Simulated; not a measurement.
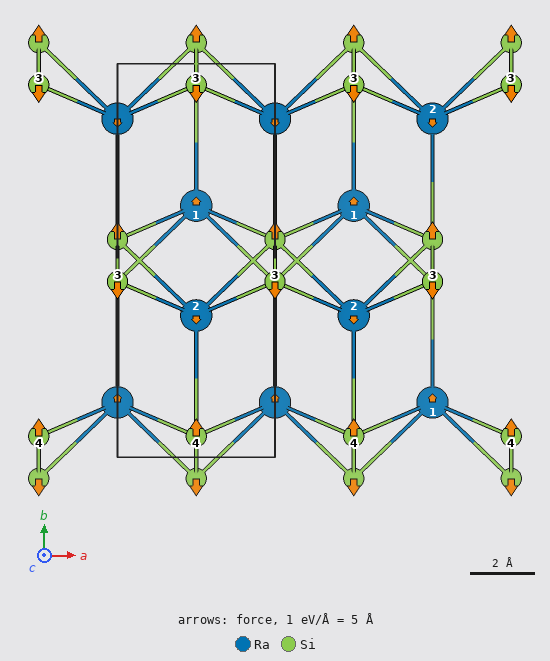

Starting geometry of solid RaSi (built on the CrB type) (coarse preliminary run) with the computed forces as orange arrows. A ball-and-stick model of the conventional cell (2 times the calculation's cell), repeated 2 × 1 × 1 with one cell outlined, seen along the c axis. Lengths and directions refer to the drawn axes.

Case: volume 32.793 Å^3/atom.

These are results of DFT PBEsol, scalar-relativistic, plane waves, PAW, not measurements.

Input file:
```yaml
crystal:
  lattice:
    - [2.4954144361, -6.2359868536, 0.0]
    - [2.4954144361, 6.2359868536, 0.0]
    - [0.0, 0.0, 4.2146140846]
  atoms:
    - { symbol: Ra, position: [0.8605738036, 0.1394261964, 0.25] }
    - { symbol: Ra, position: [0.1394261964, 0.8605738036, 0.75] }
    - { symbol: Si, position: [0.5535919466, 0.4464080534, 0.25] }
    - { symbol: Si, position: [0.4464080534, 0.5535919466, 0.75] }
basis:
  ecutwfc: 600
  ecutrho_ratio: 5
kpoints:
  mp_grid: { grid: [4, 4, 4] }
hamiltonian:
  xc: pbesol
scf:
  occupations: { method: gaussian, width: 0.05 }
output:
  forces: true
  stress: true
  eigenvalues: true
relax:
  f_tol: 0.01
  max_steps: 40
  cell: { stress_tol: 0.1, fix: [volume] }
```

Command:
```bash
dft run input.yaml --threads 4 --pin off --max-ram 8192MiB --backend cpu --events-out ev --progress --plain --runs-dir out
```

> Is this structure relaxed? If not, where do the atoms go?

It isn't relaxed: the largest force vector, on Si atoms, is 0.12 eV/Å. The atoms end up moving mostly along the starting forces (cosine between the two patterns 0.97). The largest moves relative to the cell, 0.039 Å, are those of Si3 and Si4. Si3 goes along −b. By element the largest moves are Si 0.039 Å, Ra 0.009 Å. The drawn cell changes at constant volume: a 4.991 → 5.129 Å (+2.8 %), b 12.472 → 12.202 Å (−2.2 %), c 4.215 → 4.192 Å (−0.5 %). Among the contacts that change: Ra1–Si3 3.829 → 3.698 Å, Ra1–Si3 (another image) 3.467 → 3.514 Å, Ra1–Si4 3.437 → 3.465 Å, Si3–Si4 2.496 → 2.513 Å. The space group stays Cmcm (No. 63). After 4 accepted moves (7 points after the start) the energy has fallen by 3.9 meV per atom. Largest force component: 0.12 eV/Å at the start, 0.0021 eV/Å at the end. Pressure: 0.09 GPa at the start and −0.47 GPa at the end. The line search rejected the trial steps at points 2, 4 of the run, counted from 0. The SCF was repeated once at an unchanged geometry on a basis and grid sized afresh for the cell, which shifted the energy by less than 0.05 meV per atom at most. The run took of the order of 3 core-minutes on a shared host.

Limits of the set-up: the k-point mesh may be coarse for a cell with partly filled bands.
